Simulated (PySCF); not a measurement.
## Electronic structure of C$_{4}$H$_{9}$OSi (doublet) in real space

| atom | x (Å) | y (Å) | z (Å) |
| --- | --- | --- | --- |
| C | 2.6416 | -0.3730 | 1.1244 |
| C | 1.4161 | 0.0221 | 1.1757 |
| Si | 0.4130 | 0.7498 | -0.3017 |
| O | 1.3268 | 0.8303 | -1.6467 |
| C | -1.0192 | -0.4051 | -0.7683 |
| C | -2.0644 | -0.5388 | 0.3326 |
| H | 3.3879 | -0.4223 | 0.3601 |
| H | 0.8531 | -0.0359 | 2.0984 |
| H | -0.0361 | 2.0916 | 0.0932 |
| H | 2.1903 | 1.2334 | -1.6374 |
| H | -0.6298 | -1.3948 | -1.0129 |
| H | -1.4974 | -0.0289 | -1.6737 |
| H | -1.6221 | -0.9609 | 1.2320 |
| H | -2.8776 | -1.1909 | 0.0180 |
| H | -2.4868 | 0.4314 | 0.5846 |

Geometry: GFN2-xTB.

Level of theory: UKS B3LYP, pcH-1 on C H O Si, non-relativistic, mean-field spin-orbit, GIAO (PySCF 2.14.0, density-fitted response routines).

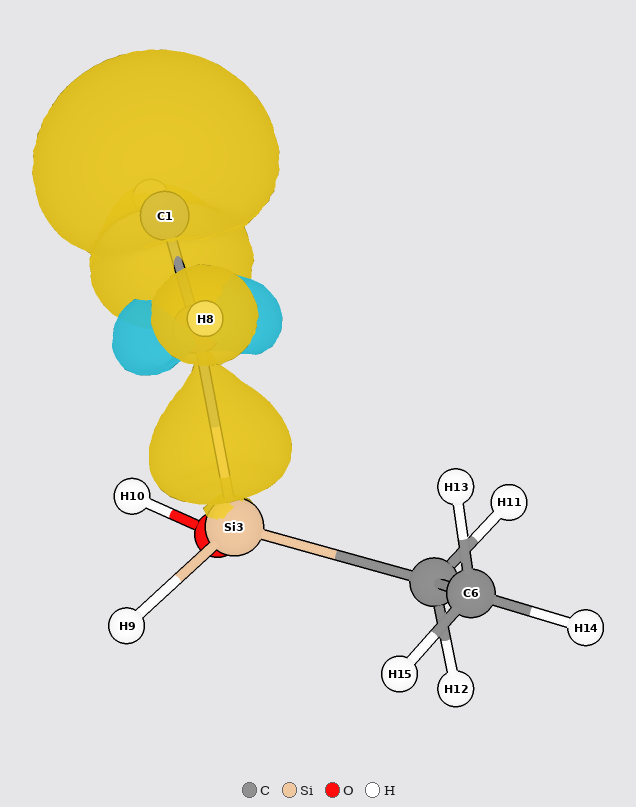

Figure 1. Isosurfaces of the spin density at +0.03 (yellow) and −0.03 e/Å³ (cyan), seen at an oblique angle.

Question: Which atoms carry the spin?

Answer: The unpaired spin (1 electron) lies mostly on C1 (about 0.8), in electrons by Hirshfeld's partition.

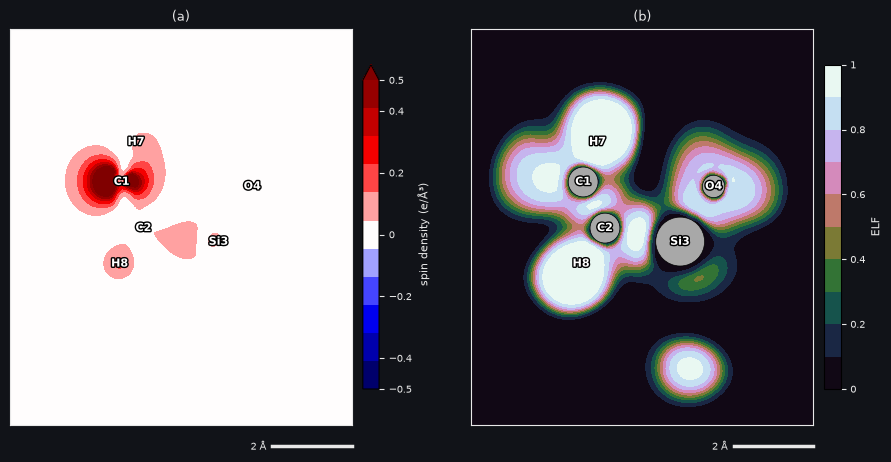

Figure 2. (a) spin density; (b) ELF on the plane of atoms C2, C1 and H7. Grey discs cover the atomic cores in the ELF map.

Question: What does the map show?

Answer:
- The plane passes through C, Si, O and H nuclei.
- C–C (1.29 Å): the ELF peaks at about 0.95 between the atoms (a short, multiple covalent bond).
- Si–O (1.63 Å): the ELF peaks at about 0.85 between the atoms; a polar covalent bond.
- C–H (1.07 Å): the ELF climbs to about 1 towards the hydrogen, as it does in any bond to H: an ordinary covalent bond to hydrogen.
- The ELF also peaks beside O4 and C1, away from the bonds: non-bonding electrons, paired or unpaired.

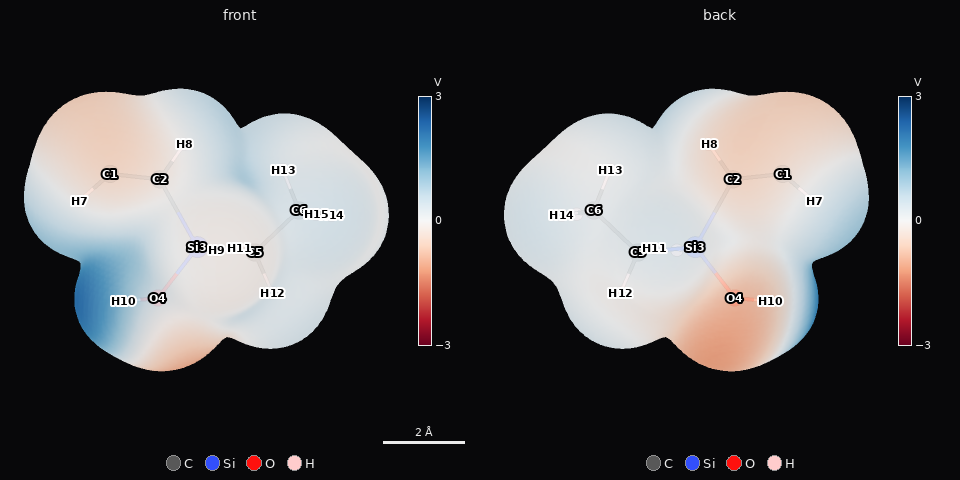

Figure 3. The electrostatic potential painted on the density surface at 0.001 e/bohr³, seen from the front and from behind; red is negative and blue positive.

Question: Which sites attract a positive test charge, and which a negative one?

Answer: A positive charge is drawn to the negative regions and a negative charge to the positive ones. The most negative region (about −1.2 V) lies over O4, the most positive (about +2.2 V) over H10. O4 is a likely acceptor of a hydrogen bond.

Time and hardware: the PySCF run behind this (15 atoms in its input) needed 63 s on one thread of Arm Neoverse V2, with a peak memory of 0.91 GiB. The host was shared with other jobs.
